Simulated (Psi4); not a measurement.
**Energy and gradient calculation, with input and output: GeH4**

System: GeH4, SMILES [GeH4].
Method: B3LYP/6-31G*, RKS (Psi4 1.11).

The geometry comes from this level: PBE0-D4/def2-TZVP.

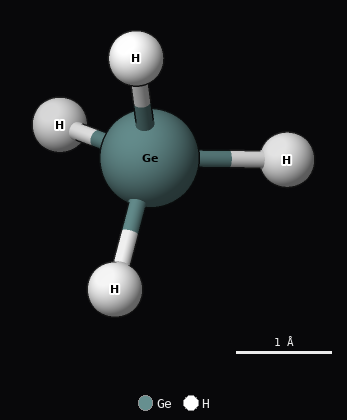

**Figure 1.** The input geometry (ball-and-stick view, seen at a tilt). Sticks mark near contacts. Bond lengths as drawn: Ge–H 1.53 Å.

Input file (input.json):
```
{
  "schema_name": "qcschema_input",
  "schema_version": 1,
  "molecule": {
    "schema_name": "qcschema_molecule",
    "schema_version": 2,
    "symbols": ["Ge", "H", "H", "H", "H"],
    "geometry": [0.00018897, 0.00018897, 0.0, 2.16959456, -1.42919987, 1.2861476, -2.34099272, -0.05669178, 1.70869036, -0.62209784, -1.26441575, -2.53336684, 0.79330703, 2.7503074, -0.46128215],
    "molecular_charge": 0,
    "molecular_multiplicity": 1,
    "fix_symmetry": "c1",
    "fix_com": true,
    "fix_orientation": true
  },
  "driver": "gradient",
  "model": {
    "method": "b3lyp",
    "basis": "6-31G*"
  },
  "keywords": {
    "puream": false,
    "e_convergence": 1e-09,
    "d_convergence": 1e-08,
    "scf_type": "pk",
    "dft_radial_points": 99,
    "dft_spherical_points": 590
  }
}
```

Run on 1 thread of Intel Xeon @ 2.90GHz (Ice Lake), 16 GiB of memory available, shared host.

Launch command:
```bash
psi4 --qcschema input.json -n 1 --memory 1600MB
```

The program's output:
```
Psi4 1.11 release

gradient() will perform analytic gradient computation.

   => Loading Basis Set <=

    Name: 6-31G*
    Role: ORBITAL
    Keyword: BASIS

         ---------------------------------------------------------
                                   SCF
                              RKS Reference
                        1 Threads,   1525 MiB Core
         ---------------------------------------------------------

  ==> Geometry <==

    Molecular point group: c1
    Full point group: C1

    Geometry (in Bohr), charge = 0, multiplicity = 1:

       Center              X                  Y                   Z               Mass
    ------------   -----------------  -----------------  -----------------  -----------------
         GE           0.000188970000     0.000188970000     0.000000000000    73.921177761000
         H            2.169594560000    -1.429199870000     1.286147600000     1.007825032230
         H           -2.340992720000    -0.056691780000     1.708690360000     1.007825032230
         H           -0.622097840000    -1.264415750000    -2.533366840000     1.007825032230
         H            0.793307030000     2.750307400000    -0.461282150000     1.007825032230

  Running in c1 symmetry.

  Rotational constants: A =      2.66565  B =      2.66515  C =      2.66501 [cm^-1]
  Rotational constants: A =  79914.03191  B =  79899.32429  C =  79894.91677 [MHz]
  Nuclear repulsion =   45.420424253290960

  Charge       = 0
  Multiplicity = 1
  Electrons    = 36
  Nalpha       = 18
  Nbeta        = 18

  ==> Algorithm <==

  SCF Algorithm Type is PK.
  DIIS enabled.
  MOM disabled.
  Fractional occupation disabled.
  Guess Type is SAD.
  Energy threshold   = 1.00e-09
  Density threshold  = 1.00e-08
  Integral threshold = 1.00e-12

  ==> Primary Basis <==

  Basis Set: 6-31G*
    Blend: 6-31G*
    Number of shells: 20
    Number of basis functions: 43
    Number of Cartesian functions: 43
    Spherical Harmonics?: false
    Max angular momentum: 2

  ==> DFT Potential <==

   => LibXC <=

    Version 7.1.2

   => Composite Functional: B3LYP <=

    B3LYP Hyb-GGA Exchange-Correlation Functional

    Deriv               =              1
    GGA                 =           TRUE
    Meta                =          FALSE

    Exchange Hybrid     =           TRUE
    MP2 Hybrid          =          FALSE

   => Exchange Functionals <=

    0.0800   Slater exchange
    0.7200         Becke 88

   => Exact (HF) Exchange <=

    0.2000               HF

   => Correlation Functionals <=

    0.1900   Vosko, Wilk & Nusair (VWN5_RPA)
    0.8100   Lee, Yang & Parr

   => LibXC Density Thresholds  <==

    XC_HYB_GGA_XC_B3LYP:  1.00E-15

   => Molecular Quadrature <=

    Radial Scheme          =       TREUTLER
    Pruning Scheme         =           NONE
    Nuclear Scheme         =       TREUTLER

    Blocking Scheme        =         OCTREE
    BS radius alpha        =              1
    Pruning alpha          =              1
    Radial Points          =             99
    Spherical Points       =            590
    Total Points           =         279861
    Total Blocks           =           2063
    Max Points             =            256
    Max Functions          =             43
    Weights Tolerance      =       1.00E-15

  ==> Integral Setup <==

  Using in-core PK algorithm.
   Calculation information:
      Number of atoms:                   5
      Number of AO shells:              20
      Number of primitives:             59
      Number of atomic orbitals:        43
      Number of basis functions:        43

      Integral cutoff                 1.00e-12
      Number of threads:                 1

  Performing in-core PK
  Using 895862 doubles for integral storage.
  We computed 22155 shell quartets total.
  Whereas there are 22155 unique shell quartets.

  ==> DiskJK: Disk-Based J/K Matrices <==

    J tasked:                  Yes
    K tasked:                  Yes
    wK tasked:                  No
    Memory [MiB]:              847
    Schwarz Cutoff:          1E-12

  Cached 100.0% of DFT collocation blocks in 0.290 [GiB].

  Minimum eigenvalue in the overlap matrix is 6.1125701482E-04.
  Reciprocal condition number of the overlap matrix is 1.0407988161E-04.
    Using symmetric orthogonalization.

  ==> Pre-Iterations <==

  SCF Guess: Superposition of Atomic Densities via on-the-fly atomic UHF (no occupation information).

   -------------------------
    Irrep   Nso     Nmo
   -------------------------
     A         43      43
   -------------------------
    Total      43      43
   -------------------------

  ==> Iterations <==

                        Total Energy        Delta E     RMS |[F,P]|

   @RKS iter SAD: -2075.83860681477927   -2.07584e+03   0.00000e+00
   @RKS iter   1: -2077.52130711950213   -1.68270e+00   6.77516e-02 ADIIS/DIIS
   @RKS iter   2: -2072.14294607263901    5.37836e+00   1.56785e-01 ADIIS
   @RKS iter   3: -2078.91313665465395   -6.77019e+00   2.87219e-02 ADIIS/DIIS
   @RKS iter   4: -2079.14464685042049   -2.31510e-01   5.70035e-03 ADIIS/DIIS
   @RKS iter   5: -2079.15316129412486   -8.51444e-03   3.35187e-04 ADIIS/DIIS
   @RKS iter   6: -2079.15321916310359   -5.78690e-05   1.83633e-05 DIIS
   @RKS iter   7: -2079.15321925415174   -9.10482e-08   4.33467e-07 DIIS
   @RKS iter   8: -2079.15321925437638   -2.24645e-10   3.97547e-08 DIIS
   @RKS iter   9: -2079.15321925437820   -1.81899e-12   1.49964e-09 DIIS
  Energy and wave function converged.

  ==> Post-Iterations <==

   Electrons on quadrature grid:
      Ntotal   =   35.9999999452 ; deviation = -5.481e-08

    Orbital Energies [Eh]
    ---------------------

    Doubly Occupied:

       1A   -398.751812     2A    -49.810472     3A    -44.334717
       4A    -44.334717     5A    -44.334717     6A     -6.234133
       7A     -4.404556     8A     -4.404556     9A     -4.404555
      10A     -1.208435    11A     -1.208435    12A     -1.208433
      13A     -1.205587    14A     -1.205587    15A     -0.565446
      16A     -0.344885    17A     -0.344859    18A     -0.344848

    Virtual:

      19A      0.052050    20A      0.057539    21A      0.057548
      22A      0.057577    23A      0.171499    24A      0.179413
      25A      0.179419    26A      0.179422    27A      0.431051
      28A      0.431054    29A      0.589444    30A      0.589447
      31A      0.589462    32A      0.914439    33A      1.106360
      34A      1.106456    35A      1.106489    36A      1.160165
      37A      3.279925    38A      3.279925    39A      3.421942
      40A      3.421970    41A      3.421980    42A      3.862233
      43A     86.607148

    Final Occupation by Irrep:
              A
    DOCC [    18 ]
    NA   [    18 ]
    NB   [    18 ]

  @RKS Final Energy: -2079.15321925437820

   => Energetics <=

    Nuclear Repulsion Energy =             45.4204242532909603
    One-Electron Energy =               -2986.3425637246132283
    Two-Electron Energy =                 926.5175115009452611
    DFT Exchange-Correlation Energy =     -64.7485912840009377
    Empirical Dispersion Energy =           0.0000000000000000
    VV10 Nonlocal Energy =                  0.0000000000000000
    Total Energy =                      -2079.1532192543782003

Computation Completed

Properties will be evaluated at   0.000000,   0.000000,   0.000000 [a0]

Properties computed using the SCF density matrix

 Multipole Moments:

 ------------------------------------------------------------------------------------
     Multipole            Electronic (a.u.)      Nuclear  (a.u.)        Total (a.u.)
 ------------------------------------------------------------------------------------

 L = 1.  Multiply by 2.5417464519 to convert [e a0] to [Debye]
 Dipole X            :         -0.0056908            0.0058581            0.0001673
 Dipole Y            :         -0.0059398            0.0060470            0.0001072
 Dipole Z            :         -0.0002035            0.0001890           -0.0000145
 Magnitude           :                                                    0.0001993

 ------------------------------------------------------------------------------------

	total time  =          4 seconds =       0.07 minutes

         ------------------------------------------------------------
                                   SCF GRAD
         ------------------------------------------------------------

  ==> Geometry <==

    Molecular point group: c1
    Full point group: C1

    Geometry (in Bohr), charge = 0, multiplicity = 1:

       Center              X                  Y                   Z               Mass
    ------------   -----------------  -----------------  -----------------  -----------------
         GE           0.000188970000     0.000188970000     0.000000000000    73.921177761000
         H            2.169594560000    -1.429199870000     1.286147600000     1.007825032230
         H           -2.340992720000    -0.056691780000     1.708690360000     1.007825032230
         H           -0.622097840000    -1.264415750000    -2.533366840000     1.007825032230
         H            0.793307030000     2.750307400000    -0.461282150000     1.007825032230

  Nuclear repulsion =   45.420424253290960

  ==> Basis Set <==

  Basis Set: 6-31G*
    Blend: 6-31G*
    Number of shells: 20
    Number of basis functions: 43
    Number of Cartesian functions: 43
    Spherical Harmonics?: false
    Max angular momentum: 2

  ==> DirectJKGrad: Integral-Direct SCF Gradients <==

    Gradient:                    1
    J tasked:                  Yes
    K tasked:                  Yes
    wK tasked:                  No
    Integrals threads:           1
    Schwarz Cutoff:          1E-12

  ==> DFT Potential <==

   => LibXC <=

    Version 7.1.2

   => Composite Functional: B3LYP <=

    B3LYP Hyb-GGA Exchange-Correlation Functional

    Deriv               =              1
    GGA                 =           TRUE
    Meta                =          FALSE

    Exchange Hybrid     =           TRUE
    MP2 Hybrid          =          FALSE

   => Exchange Functionals <=

    0.0800   Slater exchange
    0.7200         Becke 88

   => Exact (HF) Exchange <=

    0.2000               HF

   => Correlation Functionals <=

    0.1900   Vosko, Wilk & Nusair (VWN5_RPA)
    0.8100   Lee, Yang & Parr

   => LibXC Density Thresholds  <==

    XC_HYB_GGA_XC_B3LYP:  1.00E-15

   => Molecular Quadrature <=

    Radial Scheme          =       TREUTLER
    Pruning Scheme         =           NONE
    Nuclear Scheme         =       TREUTLER

    Blocking Scheme        =         OCTREE
    BS radius alpha        =              1
    Pruning alpha          =              1
    Radial Points          =             99
    Spherical Points       =            590
    Total Points           =         279861
    Total Blocks           =           2063
    Max Points             =            256
    Max Functions          =             43
    Weights Tolerance      =       1.00E-15

  -Total Gradient:
     Atom            X                  Y                   Z
    ------   -----------------  -----------------  -----------------
       1        0.000020248711    -0.000008695716     0.000013644846
       2       -0.001973475193     0.001282340276    -0.001161645097
       3        0.002113391441     0.000044385193    -0.001543953395
       4        0.000552689492     0.001126607297     0.002279851404
       5       -0.000713768818    -0.002444946879     0.000412094063

	total time  =          2 seconds =       0.03 minutes

    Psi4 run time: 0:00:06.76
```

File result.json:
```
{
 "driver": "gradient",
 "model": {
  "method": "b3lyp",
  "basis": "6-31G*"
 },
 "success": true,
 "return_result": [2.0248711061147462e-05, -8.695716297411939e-06, 1.3644846471846518e-05, -0.001973475193486049, 0.0012823402757237978, -0.001161645096911551, 0.0021133914405645216, 4.438519263386164e-05, -0.001543953394627845, 0.000552689492343654, 0.0011266072969898441, 0.002279851404134073, -0.0007137688183931554, -0.002444946879183424, 0.00041209406292977077],
 "properties": {
  "calcinfo_nbasis": 43,
  "calcinfo_nmo": 43,
  "calcinfo_nalpha": 18,
  "calcinfo_nbeta": 18,
  "calcinfo_natom": 5,
  "nuclear_repulsion_energy": 45.42042425329096,
  "return_energy": -2079.153219254378,
  "return_gradient": [2.0248711061147462e-05, -8.695716297411939e-06, 1.3644846471846518e-05, -0.001973475193486049, 0.0012823402757237978, -0.001161645096911551, 0.0021133914405645216, 4.438519263386164e-05, -0.001543953394627845, 0.000552689492343654, 0.0011266072969898441, 0.002279851404134073, -0.0007137688183931554, -0.002444946879183424, 0.00041209406292977077],
  "scf_one_electron_energy": -2986.3425637246132,
  "scf_two_electron_energy": 926.5175115009453,
  "scf_xc_energy": -64.74859128400094,
  "scf_dipole_moment": [0.0001673124228255829, 0.00010723348319550963, -1.4498885130748151e-05],
  "scf_total_energy": -2079.153219254378,
  "scf_total_gradient": [2.0248711061147462e-05, -8.695716297411939e-06, 1.3644846471846518e-05, -0.001973475193486049, 0.0012823402757237978, -0.001161645096911551, 0.0021133914405645216, 4.438519263386164e-05, -0.001543953394627845, 0.000552689492343654, 0.0011266072969898441, 0.002279851404134073, -0.0007137688183931554, -0.002444946879183424, 0.00041209406292977077],
  "scf_iterations": 9
 }
}
```

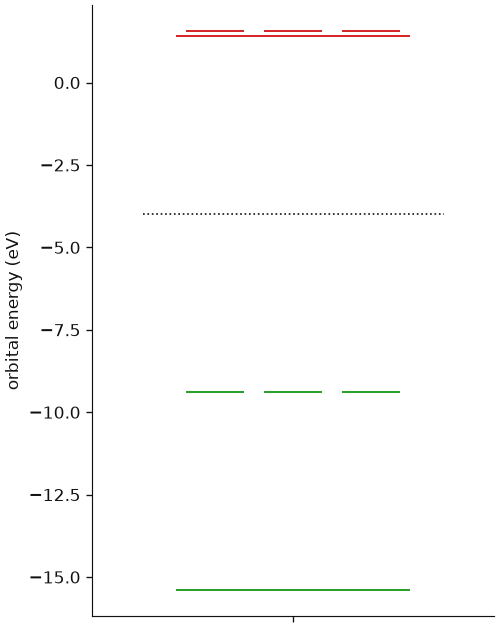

**Figure 2.** Orbital energies near the frontier; the dotted line parts filled from empty levels, and levels within 0.02 eV of each other stand side by side. Highest filled −9.38 eV, lowest empty 1.42 eV, 10.80 eV apart.

Results in brief:

| quantity | value |
| --- | --- |
| outcome | converged |
| total energy | −2079.153219 hartree |
| basis functions | 43 |
| largest force | 0.135 eV/Å |
| HOMO | −9.38 eV |
| LUMO | 1.42 eV |
| dipole moment | 0.00 D |
| wall time | 8.4 s |
| peak memory | 0.54 GiB |
